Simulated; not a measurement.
# OCH3 on Zr(0001), fcc start, 2x2 cell: work function, bands and core levels, part 4 of 4

Aim: how the adsorbate changes the work function, the valence spectrum and the core levels in OCH3 on Zr(0001), fcc start, 2x2 cell.

DFT, PBE, plane-wave PAW, default files, scalar-relativistic.

So far, work function, upper face (eV): step 2 (the clean face) 4.16; step 3 (relaxing the atoms) 3.00.

### 4. Bands by layer (continued)

The planar mean, electrostatic potential oscillates, so the rows of the table below give means over windows of 2.57 Å about each position, cut where the curve ends. Its maxima inside the range that stand out by 2 % of the span (Å: eV): 1.4: 4.20, 8.9: -0.117, 11.4: 0.211, 14.0: -0.890, 17.3: 2.20. Its minima: 7.4: -18.0, 10.1: -17.9, 12.7: -17.8, 15.3: -17.9, 18.1: -0.536.

From the Fermi level. The planar mean, electrostatic potential by z; means over each step:

```tsv
z (Å)	planar mean, electrostatic potential (eV)
1.28	4.04
3.85	4.14
6.42	-4.55
8.99	-8.19
11.56	-7.63
14.13	-9.25
16.70	-2.53
19.27	2.13
21.84	3.00
24.41	3.12
```

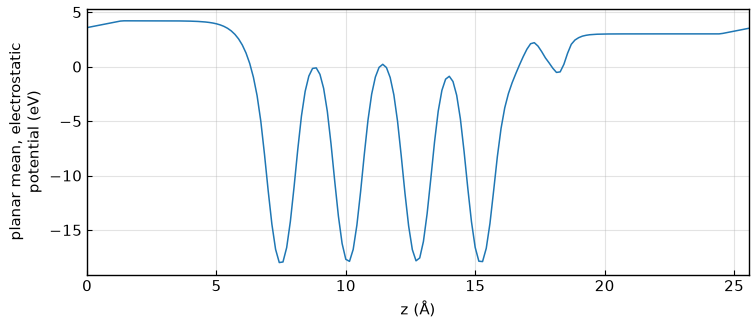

Planar mean, electrostatic potential against z.

The intensity has structure finer than the step of the table below, so its rows give means over 2.5 eV, whole bins alone (the curve runs from -29.5 to 1.43 eV). Peaks (eV: height): C K -8.28: 98.7, -4.88: 30.0; C K, E along x -8.28: 120, -4.88: 44.9; C K, E along y -8.28: 120, -4.88: 44.9; C K, E along z -21.88: 12.4, -8.38: 65.5; O K -8.38: 87.9, -4.88: 98.1.

Shapes are the site's partial DOS without matrix elements, which overweights lines from ligand s bands. Table of intensity by emission energy less the core level's binding energy, zero at the Fermi level; means over each step; 7 of 9 lines; values in % of the unpolarised maximum:

```tsv
emission energy less the core level's binding energy (eV)	C K	C K, E along x	C K, E along y	C K, E along z	O K	O K, E along x	O K, E along y
-27.5	0.154	0.0315	0.0315	0.399	0.471	0.513	0.513
-25.0	0.113	0.0239	0.0239	0.291	0.140	0.125	0.125
-22.5	1.71	0.0300	0.0300	5.08	0.578	0.0533	0.0533
-20.0	0.371	0.0435	0.0435	1.03	0.191	0.0618	0.0618
-17.5	0.114	0.0696	0.0696	0.204	0.166	0.0897	0.0897
-15.0	0.642	0.131	0.131	1.66	1.75	0.155	0.155
-12.5	0.805	0.341	0.341	1.73	1.96	0.360	0.360
-10.0	4.10	4.30	4.30	3.69	5.29	3.47	3.47
-7.5	27.6	32.9	32.9	17.1	26.7	22.0	22.0
-5.0	8.47	12.5	12.5	0.395	29.5	43.8	43.8
-2.5	0.604	0.484	0.484	0.844	2.96	4.10	4.10
0.0	0.246	0.218	0.218	0.296	1.11	1.38	1.38
```

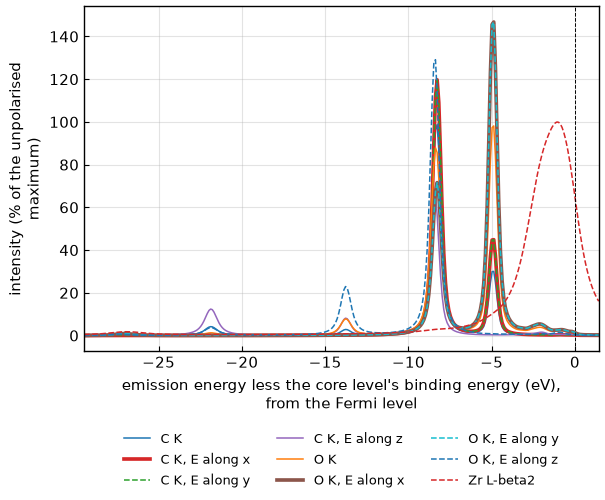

Intensity against emission energy less the core level's binding energy.

Window up to 1.5 eV. Shell moments, by row:

```tsv
element	shell	occupied states an atom	centre of occupied part (eV)	rms width of occupied part (eV)	centre up to the window's top (eV)	rms width up to the window's top (eV)
H	1s	0.8019	-8.922	4.076	-8.655	4.324
C	2s	1.061	-15.15	3.904	-14.55	4.88
C	2p	3.183	-8.477	3.679	-8.42	3.738
O	2s	1.646	-20.36	4.542	-20.18	4.909
O	2p	4.821	-7.127	3.4	-6.914	3.597
Zr	5s	0.8476	-3.605	4.967	-2.922	4.83
Zr	4p	5.911	-26.82	0.3257	-26.82	0.3257
Zr	5p*	0.1434	-2.65	4.513	-0.6484	3.419
Zr	4d	3.087	-1.804	3.406	-0.6464	2.874
```

Recipe: projected DOS times atomic cross section and asymmetry factor (linear light, 0° from the polarisation), occupied states only, Fermi edge at 77 K, a Lorentzian width of 0.05 eV growing by 0.03 eV per eV of binding energy, and a resolution of 0.35 eV. Each atom is damped by exp[−depth/(λ cos θ)], θ = 0° from the normal, λ from the universal curve. Curves are cut 10 eV under the photon energy, above any shell that the free atom's threshold puts out of reach, or at the lower edge of the window: 11.2 eV at 21.2 eV, 29.5 eV at 100 eV, 29.5 eV at 600 eV, 29.5 eV at 1486.7 eV and 29.5 eV at 5414.7 eV. A star in tables and legends marks shells that hold the states left over by the projection (0.8 % of the filled ones), a stand-in for orbitals that the files don't project on. Matrix elements of the solid and inelastic losses aren't modelled, nor non-dipole terms, which matter above 3 keV.

How the area divides among the shells (%):

```tsv
shell	21.2 eV	100 eV	600 eV	1486.7 eV	5414.7 eV
H 1s	3.6	1.7	0.0	0.0	0.0
C 2s	0.0	6.9	0.5	0.2	0.1
C 2p	6.8	7.4	0.1	0.0	0.0
O 2s	0.0	15.5	1.9	1.0	0.6
O 2p	8.1	41.7	0.6	0.1	0.0
Zr 5s	0.2	2.6	1.1	1.4	3.0
Zr 4p	0.0	21.4	76.8	87.8	93.7
Zr 4d	81.2	2.6	19.0	9.4	2.5
```

Regions along c: top from 15.9 to 22.3 Å, middle from 10.5 to 15.3 Å, bottom from 3.5 to 9.9 Å. The top region begins above the slab's first layer, so it holds the added atoms alone, and the space between regions isn't listed.

States with weight above 0.08 nearest the zero at Γ of the zone, within the window kept, -5.2 to 1.8 eV (levels that the program groups as degenerate share a row):

```tsv
E (eV)	weight, total	weight, top	weight, middle	weight, bottom
-0.30	0.89	0.33	0.30	0.22
-0.01	0.92	0.17	0.09	0.65
0.25	0.13	0.02	0.06	0.04
0.52	0.88	0.04	0.24	0.45
0.61	0.98	0.06	0.50	0.38
0.81	0.83	0.02	0.52	0.17
0.81	0.83	0.02	0.52	0.17
0.85	0.88	0.01	0.50	0.18
0.85	0.88	0.01	0.50	0.18
0.90	0.35	0.02	0.17	0.11
```

The largest force component on a free atom is 0.015 eV/Å, so the atoms are at rest for these settings too. At the Fermi level the DOS is 27.21 states/eV a cell, and on the broadened curves Zr 4d holds 86 % of the total there.

### 5. Results

| Property | Result |
| --- | --- |
| work function | 3.00 eV (other face 4.20 eV) |
| change from the clean face | -1.15 eV |
| Zr 4d centre of the filled part above −10 eV, from the plotted curve, layer 1 | -1.42 eV |
| Zr 4d centre of the filled part above −10 eV, from the plotted curve, layer 3 | -1.36 eV |

What this shows: The Fermi level of OCH3 on Zr(0001), fcc start, 2x2 cell lies 3.00 eV (other face 4.20 eV) below the vacuum, a change of -1.15 eV from the clean face. Only the strongest levels a point were stored, too few to count surface states. After relaxation O5 stands 1.29 Å above the top layer, bonded to 3 Zr atoms at 2.26 Å. The bare lower face differs from the lower face of the clean 1×1 slab by 0.02 eV, a measure of the error from mesh and slab. A full set of core levels wasn't obtained in this session. At 21.2 eV the valence spectrum has its highest listed peaks within 10.8 eV at 0.8 eV (Zr 4d), 1.9 eV (Zr 4d), 4.9 eV (mixed, O 2p leading) and 8.3 eV (mixed, C 2p leading). At 1486.7 eV the valence spectrum has its highest listed peaks within 13 eV at 0.8 eV (Zr 4d) and 1.9 eV (Zr 4d), and the deeper Zr 4p line at 26.8 eV is higher still (without the spin–orbit splitting that a measurement shows). The shell named is the one with most of the intensity, cross sections included, not always the one with most states there. The run has no spin polarisation and ends without a clear gap; with its odd electron count, a magnetic or distorted insulating state may lie lower. The slab's own atoms span 7.7 Å, so bulk bands appear as a few quantum-well levels, and states of the two faces can mix. The program warns of density or levels in the vacuum in some of these runs, so vacuum levels and energy differences can be a little off.

Measured cost of this study's runs, whether or not they are used above (PBE, cutoff 420 eV), all on 8 threads of Arm Neoverse V2, shared host:

| run | formula | atoms | k-mesh | wall time |
| --- | --- | --- | --- | --- |
| relaxation of atoms and DOS | Zr | 4 | 18×18×1 | 8.7 s |
| relaxation of atoms | Zr16H3CO | 21 | 6×6×1 | 6.4 min |
| SCF, states at listed k-points and DOS | Zr16H3CO | 21 | 6×6×1 | 2.6 min |

[Logs are printed without paths, hosts, clocks, repeated set-up lines and the standing remarks that a program may print on its own settings, such as how far it seeks lower states.]

[Hosts, paths, dates, database ids (printed as entryN), source tags and the programs' standing remarks are cut or masked in the printed files.]

[Maps of the electrostatic potential energy from the program leave out the sawtooth potential of an applied field or a dipole correction, so their vacuum need not be flat; work functions include it.]
